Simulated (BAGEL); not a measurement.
**B2NH4Cl (SMILES BNBCl) at HF/def2-SVPD (density fitting with qzvpp-jkfit)**

What is the energy change on altering one bond length of B2NH4Cl at HF/def2-SVPD (density fitting with qzvpp-jkfit)? 

The calculation is run with BAGEL 1.2.2.

1 further run of the same task is left out (set aside as unsound or not needed).

### 1 The system as given

B2NH4Cl: 8 atoms, total charge 0, spin state singlet. As SMILES, `BNBCl`. The shape is that of a GFN2-xTB optimisation. This is one conformer, not always the lowest.

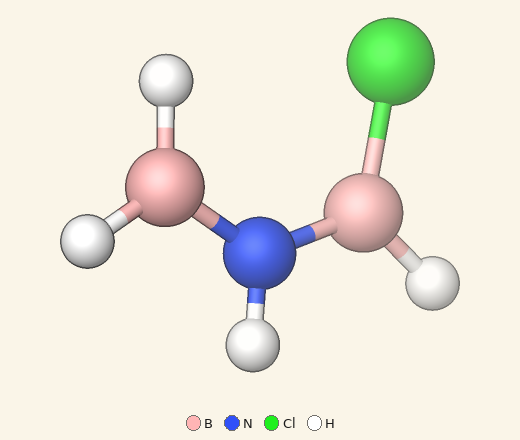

The structure, seen from a chosen angle (boron pink, nitrogen blue, chlorine green, hydrogen white).

### 2 The energy at HF/def2-SVPD (density fitting with qzvpp-jkfit)

Contents of calc.json:

```json
{ "bagel": [

{
  "title": "molecule",
  "basis": "def2-svpd.json",
  "df_basis": "qzvpp-jkfit",
  "angstrom": "true",
  "geometry": [
    { "atom": "B", "xyz": [       0.119760,       1.186110,      -0.529060 ] },
    { "atom": "N", "xyz": [      -0.027290,       0.190150,       0.463460 ] },
    { "atom": "B", "xyz": [      -0.107510,      -1.219800,       0.350540 ] },
    { "atom": "Cl", "xyz": [      -0.030010,      -1.983590,      -1.167180 ] },
    { "atom": "H", "xyz": [       0.193210,       0.874390,      -1.651160 ] },
    { "atom": "H", "xyz": [       0.164800,       2.305620,      -0.191760 ] },
    { "atom": "H", "xyz": [      -0.084540,       0.530670,       1.413790 ] },
    { "atom": "H", "xyz": [      -0.228410,      -1.883540,       1.311370 ] }
  ]
},

{
  "title": "hf"
},

{
  "title": "print",
  "file": "orbitals.molden",
  "orbitals": "true"
}

]}
```

The basis set def2-SVPD is read from a file made from the Basis Set Exchange's data (not shown).

Command:

```console
$ BAGEL_NUM_THREADS=1 BAGEL calc.json > calc.out
```

The log of the run:

```text
* using 1 threads per process

  ===============================================================
  ===============================================================

  *** Geometry ***

  { "atom" : "B", "xyz" : [      0.226314,      2.241423,     -0.999779 ] },
  { "atom" : "N", "xyz" : [     -0.051571,      0.359331,      0.875812 ] },
  { "atom" : "B", "xyz" : [     -0.203164,     -2.305088,      0.662425 ] },
  { "atom" : "Cl", "xyz" : [     -0.056711,     -3.748442,     -2.205651 ] },
  { "atom" : "H", "xyz" : [      0.365114,      1.652358,     -3.120240 ] },
  { "atom" : "H", "xyz" : [      0.311427,      4.356990,     -0.362374 ] },
  { "atom" : "H", "xyz" : [     -0.159757,      1.002821,      2.671676 ] },
  { "atom" : "H", "xyz" : [     -0.431632,     -3.559375,      2.478130 ] },

  Number of auxiliary basis functions:      427

  Since a DF basis is specified, we compute 2- and 3-index integrals:
    o Being stored without compression. Storage requirement is 0.048 GB

  Number of basis functions:      119
  Number of electrons      :       38

    * METHOD: MOLECULE                             0.16

  *** RHF ***

  === Nuclear Repulsion ===
   127.5774278340

      * DIIS with orbital gradients will be used.

  === RHF iteration (def2-svpd.json) ===
      0       -565.38483202          0.01428515           0.06
      1       -565.50377331          0.00881943           0.05
      2       -565.53964106          0.00136367           0.05
      3       -565.54125355          0.00023616           0.05
      4       -565.54131305          0.00006758           0.06
      5       -565.54131831          0.00001725           0.06
      6       -565.54131873          0.00000711           0.05
      7       -565.54131879          0.00000185           0.06
      8       -565.54131880          0.00000059           0.06
      9       -565.54131880          0.00000019           0.05
     10       -565.54131880          0.00000006           0.06
     11       -565.54131880          0.00000002           0.06
     12       -565.54131880          0.00000001           0.07
    * SCF iteration converged.

    * Permanent dipole moment:
           (    0.035627,    -0.346443,    -0.689146) a.u.

    * METHOD: HF                                   0.89

    * METHOD: PRINT                                0.02

  ===============================================================
```

It took 1.4 s on 1 thread of Intel Xeon 6975P-C (Granite Rapids), shared host; peak memory 0.14 GiB.

### 3 The distorted shape

Contents of job.json:

```json
{ "bagel": [

{
  "title": "molecule",
  "basis": "def2-svpd.json",
  "df_basis": "qzvpp-jkfit",
  "angstrom": true,
  "geometry": [
    { "atom": "B", "xyz": [       0.137891,       1.285647,      -0.673150 ] },
    { "atom": "N", "xyz": [      -0.009159,       0.289687,       0.319370 ] },
    { "atom": "B", "xyz": [      -0.089379,      -1.120263,       0.206450 ] },
    { "atom": "Cl", "xyz": [      -0.011879,      -1.884053,      -1.311270 ] },
    { "atom": "H", "xyz": [       0.211341,       0.973927,      -1.795250 ] },
    { "atom": "H", "xyz": [       0.182931,       2.405157,      -0.335850 ] },
    { "atom": "H", "xyz": [      -0.066409,       0.630207,       1.269700 ] },
    { "atom": "H", "xyz": [      -0.228410,      -1.883540,       1.311370 ] }
  ]
},

{
  "title": "hf"
},

{
  "title": "print",
  "file": "orbitals.molden",
  "orbitals": true
}

]}
```

The basis set def2-SVPD is read from a file made from the Basis Set Exchange's data (not shown).

Command:

```console
$ BAGEL_NUM_THREADS=1 BAGEL job.json > job.out
```

The log of the run:

```text
* using 1 threads per process

  ===============================================================
  ===============================================================

  *** Geometry ***

  { "atom" : "B", "xyz" : [      0.260576,      2.429521,     -1.272069 ] },
  { "atom" : "N", "xyz" : [     -0.017308,      0.547429,      0.603522 ] },
  { "atom" : "B", "xyz" : [     -0.168902,     -2.116990,      0.390134 ] },
  { "atom" : "Cl", "xyz" : [     -0.022448,     -3.560344,     -2.477941 ] },
  { "atom" : "H", "xyz" : [      0.399377,      1.840455,     -3.392531 ] },
  { "atom" : "H", "xyz" : [      0.345689,      4.545088,     -0.634665 ] },
  { "atom" : "H", "xyz" : [     -0.125495,      1.190919,      2.399385 ] },
  { "atom" : "H", "xyz" : [     -0.431632,     -3.559375,      2.478130 ] },

  Number of auxiliary basis functions:      427

  Since a DF basis is specified, we compute 2- and 3-index integrals:
    o Being stored without compression. Storage requirement is 0.048 GB

  Number of basis functions:      119
  Number of electrons      :       38

    * METHOD: MOLECULE                             0.16

  *** RHF ***

  === Nuclear Repulsion ===
   126.9351093217

      * DIIS with orbital gradients will be used.

  === RHF iteration (def2-svpd.json) ===
      0       -565.37327629          0.01428871           0.06
      1       -565.49405897          0.00886256           0.06
      2       -565.53069800          0.00136524           0.06
      3       -565.53236597          0.00024518           0.06
      4       -565.53243111          0.00007078           0.06
      5       -565.53243693          0.00001905           0.06
      6       -565.53243741          0.00000786           0.06
      7       -565.53243749          0.00000196           0.06
      8       -565.53243750          0.00000062           0.06
      9       -565.53243750          0.00000020           0.05
     10       -565.53243750          0.00000006           0.07
     11       -565.53243750          0.00000002           0.06
     12       -565.53243750          0.00000001           0.07
    * SCF iteration converged.

    * Permanent dipole moment:
           (    0.023537,    -0.402576,    -0.586104) a.u.

    * METHOD: HF                                   0.94

    * METHOD: PRINT                                0.01

  ===============================================================
```

Run time: 1.4 s. Hardware: 1 thread of Intel Xeon 6975P-C (Granite Rapids), shared host; peak memory 0.14 GiB.

### 4 Results

At HF/def2-SVPD (density fitting with qzvpp-jkfit):

| quantity | value |
| --- | --- |
| first shape: total energy | -565.54132 Eh |
| first shape: dipole moment | 1.96 D |
| first shape: HOMO energy | -12.16 eV |
| first shape: LUMO energy | 1.81 eV |
| first shape: HOMO–LUMO gap | 13.98 eV |
| distorted shape: total energy | -565.53244 Eh |
| distorted shape: dipole moment | 1.81 D |
| distorted shape: HOMO energy | -11.99 eV |
| distorted shape: LUMO energy | 1.87 eV |
| distorted shape: HOMO–LUMO gap | 13.86 eV |
| energy change with the B3–H8 bond stretched from 1.174 to 1.350 Å | 0.242 eV |

In words: With the B3–H8 bond stretched from 1.174 to 1.350 Å the energy rises by 0.24 eV (5.6 kcal/mol). The first shape isn't relaxed at this level, so the change isn't measured from a minimum.
